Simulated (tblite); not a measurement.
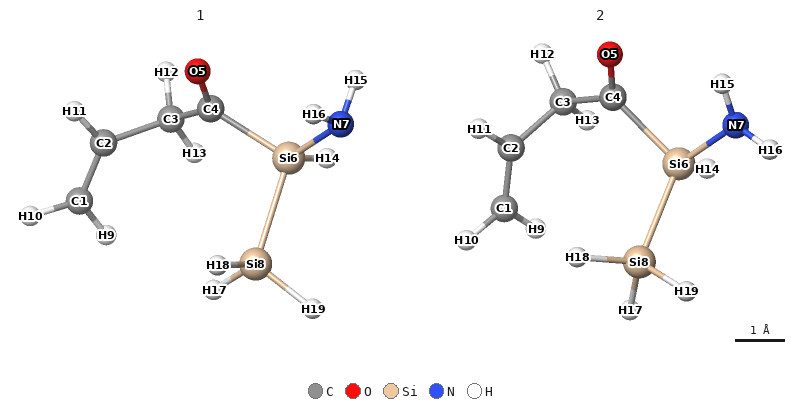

Two geometries of C4H11NOSi2, drawn at one scale. One is the start of a relaxation, the other its converged end. Style: ball-and-stick. Shown at a tilt.

Theory: GFN2-xTB geometry optimisation, gas phase in tblite. 

Which geometry has the lower energy?

Answer. Structure 2 is the relaxed one. The energy falls by 28.3 kJ/mol in 223 geometry steps. The largest move after the best rigid fit is that of H16, 1.52 Å. Largest moves by element: H 1.52 Å, C 0.53 Å, O 0.46 Å, N 0.38 Å, Si 0.36 Å. Among the contacts that change: Si8–H17 1.494 → 1.466 Å, C1–H10 1.098 → 1.076 Å, C4–Si6 1.900 → 1.920 Å, C2–C3 1.512 → 1.495 Å. Bond angles that change, for instance: Si6–N7–H16 107.3° → 122.7°, C4–Si6–N7 112.0° → 100.7°, Si6–N7–H15 108.3° → 118.2°. Among other motions, groups turn about Si6–Si8 by about 40°, C3–C4 by about 35°.

Time and hardware: the GFN2-xTB geometry optimisation behind this (19 atoms in its input) took 1.6 s on one thread of Arm Neoverse V2, with a peak memory of 0.18 GiB. The host was shared, so the time is rough.
